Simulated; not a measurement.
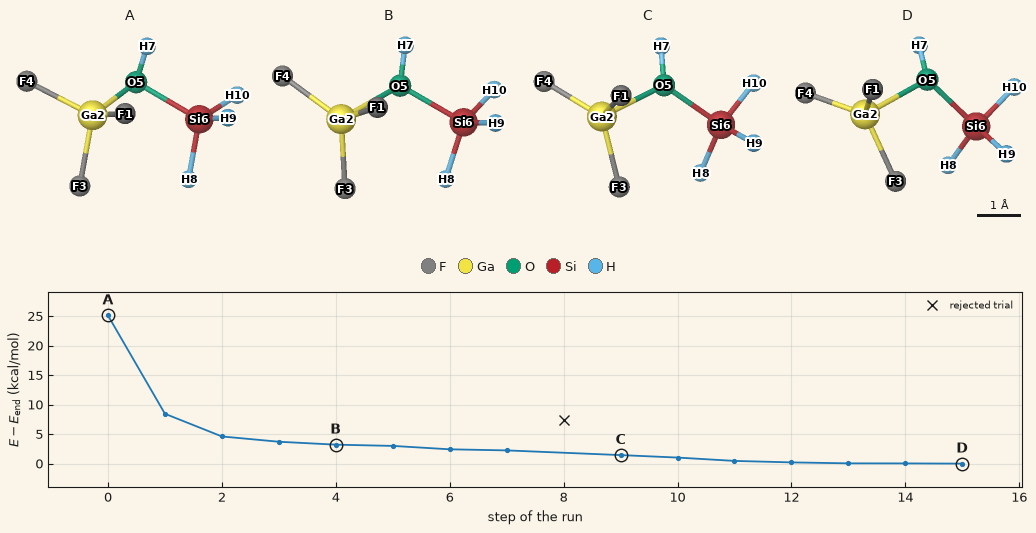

Frames of a relaxation of GaSiH$_{4}$OF$_{3}$ (coarse preliminary run), marked on the history of the run. Style: ball-and-stick. Shown at a tilt.

The start comes from a force field.

All numbers below come from an electronic-structure code, RKS PBE-D4/def2-SVP.

Input file:
```yaml
crystal:
  periodic: [false, false, false]
  atoms:
    - {symbol: F, position_ang: [-1.258600, -1.556100, 1.097800]}
    - {symbol: Ga, position_ang: [-0.194500, -1.378400, -0.310800]}
    - {symbol: F, position_ang: [1.425500, -1.868000, 0.175100]}
    - {symbol: F, position_ang: [-0.681400, -2.451200, -1.620100]}
    - {symbol: O, position_ang: [-0.165800, 0.344600, -0.950700]}
    - {symbol: Si, position_ang: [0.382300, 1.346200, 0.368300]}
    - {symbol: H, position_ang: [-1.096000, 0.593700, -1.035300]}
    - {symbol: H, position_ang: [1.786600, 0.958100, 0.748600]}
    - {symbol: H, position_ang: [-0.518000, 1.222100, 1.566200]}
    - {symbol: H, position_ang: [0.403000, 2.737800, -0.036100]}
basis:
  gaussian: {orbitals: def2-SVP}
hamiltonian: {xc: pbe, dispersion: d4}
relax: {f_tol: 0.03, max_steps: 200}
```

Run as
```bash
dft run in.yaml --threads 4 --pin off --events-out ev --progress --plain --max-ram 11315MiB
```

What happens along the run?

Over 14 accepted moves (15 points after the start) the energy falls by 25.1 kcal/mol. Largest force component: 4.5 eV/Å at the start, 0.024 eV/Å at the end. The line search rejected the trial step at point 8 of the run, counted from 0. F3 moves most after the best rigid fit: 1.02 Å. By element the largest moves are F 1.02 Å, H 0.92 Å, O 0.68 Å, Ga 0.40 Å, Si 0.20 Å. Some distances before and after: Ga2–O5 1.838 → 2.024 Å, Si6–H10 1.449 → 1.503 Å, Ga2–F3 1.761 → 1.790 Å, O5–Si6 1.745 → 1.762 Å. Among the angles between lasting bonds that change: F3–Ga2–O5 110.0° → 87.4°, Si6–O5–H7 102.7° → 117.4°, Ga2–O5–H7 104.9° → 118.1°. The run took 25 s on 4 threads of Arm Neoverse V2, on a shared host. From step 0 to 4: Ga2 moves most (0.33 Å), energy −21.9 kcal/mol. From step 4 to 9: F and H atoms move most (0.52 Å), energy −1.77 kcal/mol. From step 9 to 15: F3 moves most (0.44 Å), energy −1.45 kcal/mol.
